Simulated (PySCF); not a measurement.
# SiH4 (SMILES [H][Si]([H])([H])[H]): QCISD(T)/STO-3G

Aim: the energy change on altering one bond length of SiH4 at QCISD(T)/STO-3G, from 2 runs. The job is set up through a Python script.

Program for the calculation: PySCF 2.14.0.

13 further runs of the same task are left out: 1 that didn't finish, 12 set aside as unsound or not needed.

## Step 1: The molecule

SiH4: 5 atoms, total charge 0, spin state singlet. SMILES: `[H][Si]([H])([H])[H]`. The shape is that of a GFN2-xTB optimisation.

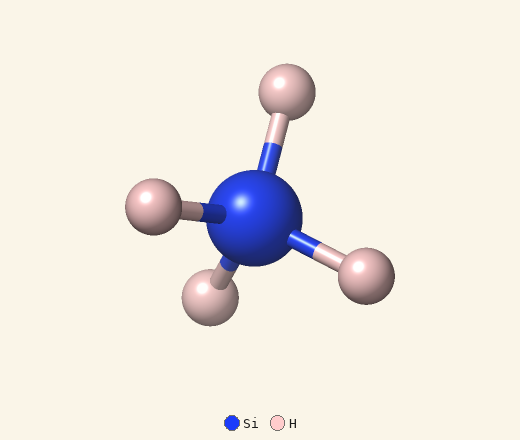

Viewed from a chosen angle; silicon blue, hydrogen pink.

## Step 2: The energy at QCISD(T)/STO-3G

job.py

```python
from pyscf import gto, scf, cc

mol = gto.Mole()
mol.atom = '''
Si   0.000060  -0.000040   0.000090
H    0.011300  -0.019430   1.460880
H    1.373450   0.011260  -0.497760
H   -0.696580   1.196700  -0.465720
H   -0.688230  -1.188490  -0.497490
'''
mol.basis = 'sto-3g'
mol.verbose = 3
mol.max_memory = 1860
mol.charge = 0
mol.build()

myscf = scf.RHF(mol)
myscf.conv_tol = 1e-10
myscf.kernel()
if not myscf.converged:
    myscf = myscf.newton().run(myscf.mo_coeff, myscf.mo_occ)

mycc = cc.QCISD(myscf, frozen=5)
mycc.kernel()
e_t = mycc.qcisd_t()
energy = mycc.e_tot + e_t
print('Final energy', energy)
```

The run is started by

```sh
$ OMP_NUM_THREADS=1 python job.py
```

What it wrote:

```text
converged SCF energy = -287.913984027032
E(QCISD) = -287.9818792410691  E_corr = -0.067895214037394
QCISD(T) correction = -0.000331860231298341
Final energy -287.98221110130044
```

Wall time 0.66 s (1 thread of Arm Neoverse V1, shared host); peak memory 0.1 GiB.

## Step 3: The distorted shape at the same level

input.py

```python
from pyscf import gto, cc

molecule = gto.M(
    atom=[
    ('Si', (-1.098660, -0.009080, 0.398373)),
    ('H', (-1.087420, -0.028470, 1.859163)),
    ('H', (1.373450, 0.011260, -0.497760)),
    ('H', (-1.795300, 1.187660, -0.067437)),
    ('H', (-1.786950, -1.197530, -0.099207)),
],
    max_memory=1860,
    verbose=3,
    charge=0,
    basis='sto-3g',
)

mf = molecule.RHF()
mf.conv_tol = 1e-10
mf.kernel()
if not mf.converged:
    mf = mf.newton().run(mf.mo_coeff, mf.mo_occ)

mycc = cc.QCISD(mf, frozen=5)
mycc.kernel()
e_t = mycc.qcisd_t()
energy = mycc.e_tot + e_t
print('Final energy', energy)
```

The run is started by

```sh
$ OMP_NUM_THREADS=1 python input.py
```

What it wrote:

```text
converged SCF energy = -287.66930517117
E(QCISD) = -287.82122641709  E_corr = -0.1519212459202162
QCISD(T) correction = -0.00204272855456211
Final energy -287.82326914564453
```

Run time: 0.8 s. Hardware: 1 thread of Arm Neoverse V1, shared host; peak memory 0.12 GiB.

## Step 4: Outcome

At QCISD(T)/STO-3G, 5 core orbitals frozen:

```
                                                          quantity          value
                                         first shape: total energy  -287.98221 Eh
                 first shape: dipole moment (Hartree–Fock density)         0.00 D
                  first shape: HOMO energy (Hartree–Fock orbitals)      -11.59 eV
                  first shape: LUMO energy (Hartree–Fock orbitals)       14.68 eV
                first shape: HOMO–LUMO gap (Hartree–Fock orbitals)       26.27 eV
          first shape: correlation energy (5 core orbitals frozen)      -68.2 mEh
                                       first shape: (T) correction      -0.33 mEh
                                        first shape: T1 diagnostic          0.003
                                     distorted shape: total energy  -287.82327 Eh
             distorted shape: dipole moment (Hartree–Fock density)         1.27 D
              distorted shape: HOMO energy (Hartree–Fock orbitals)       -5.92 eV
              distorted shape: LUMO energy (Hartree–Fock orbitals)        4.15 eV
            distorted shape: HOMO–LUMO gap (Hartree–Fock orbitals)       10.07 eV
      distorted shape: correlation energy (5 core orbitals frozen)     -154.0 mEh
                                   distorted shape: (T) correction      -2.04 mEh
                                    distorted shape: T1 diagnostic          0.026
energy change with the Si1–H3 bond stretched from 1.461 to 2.630 Å       4.325 eV
```

**Reading.** One bond (distorted shape) is far stretched, which a spin-restricted single reference describes badly; perturbation theory on it can break down and give far too much correlation. With the Si1–H3 bond stretched from 1.461 to 2.630 Å the energy rises by 4.33 eV (100 kcal/mol). The first shape isn't relaxed at this level, so the change isn't measured from a minimum. A restricted reference can't describe the breaking bond well at this length. The minimal basis adds a large error of its own. Mulliken charges (first shape) of the mean-field density run from -0.16 on H4 to +0.63 on Si1. The triples (first shape) make up 0.5 % of the correlation energy. The T1 diagnostic (distorted shape) of 0.026 is above the customary mark for such species, so a single reference may not serve. Mulliken charges (distorted shape) of the mean-field density run from -0.18 on H3 to +0.60 on Si1; they depend strongly on the basis.
